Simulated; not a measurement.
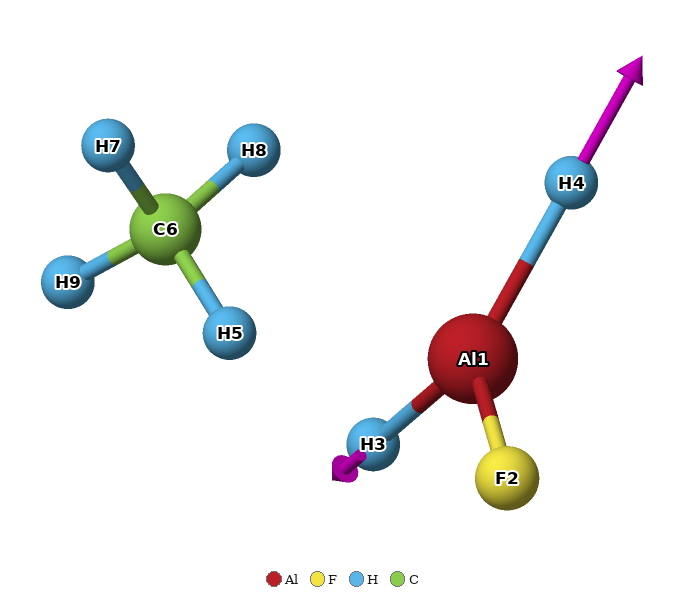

The arrows show one normal mode. Harmonic vibrations computed with RKS PBE0-D4/def2-TZVP at a stationary point of the same level.

Q: What kind of motion is it?

A: Mostly in-phase stretching of 2 Al–H bonds.

Q: At what wavenumber does it lie?

A: 1954 cm⁻¹; it is mode 16 of 21 counted from the lowest.

Cost: the PBE0-D4/def2-TZVP vibrational analysis behind this (9 atoms in its input) took 67 s (wall time) on 2 threads (processor not recorded). The program was a development build.
